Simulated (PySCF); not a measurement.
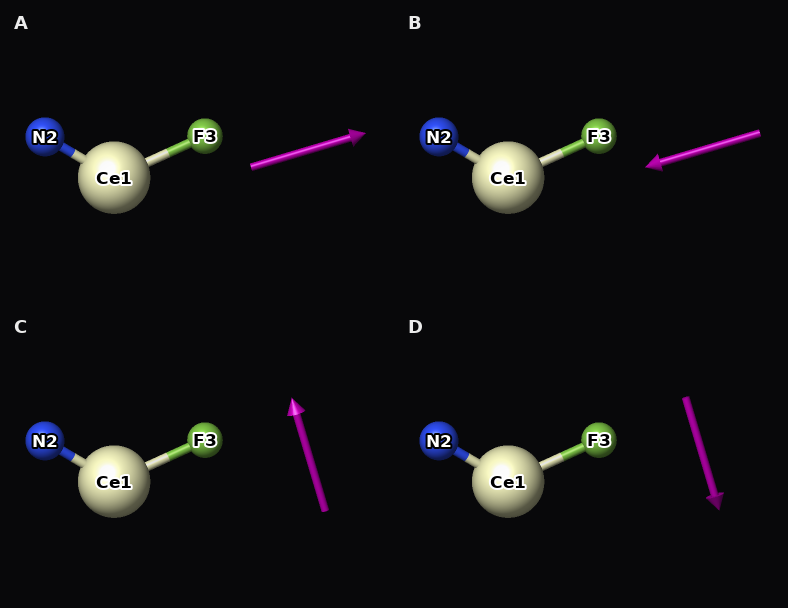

The same molecule four times, each with an arrow. The species is neutral and a spin singlet. The geometry was computed by an optimisation with B3LYP/def2-SVP with core potentials. Properties computed with RKS-based B3LYP, Ce def2-SVP with ECP28, N def2-SVP, F def2-SVP; scalar-relativistic core potentials; density fitting (PySCF 2.14.0).

**Which arrow points along the dipole moment, from the negative to the positive end?**

D. The dipole moment is 5.49 D; it points from the side of N2 to the side of Ce1 (the outermost atoms at the two ends).

The search tried a few shapes and spins; others may lie lower.

The PySCF run behind this (3 atoms in its input) took 66 s of wall time on 2 threads of Intel Xeon 6975P-C (Granite Rapids). The host was shared, so the time is rough.
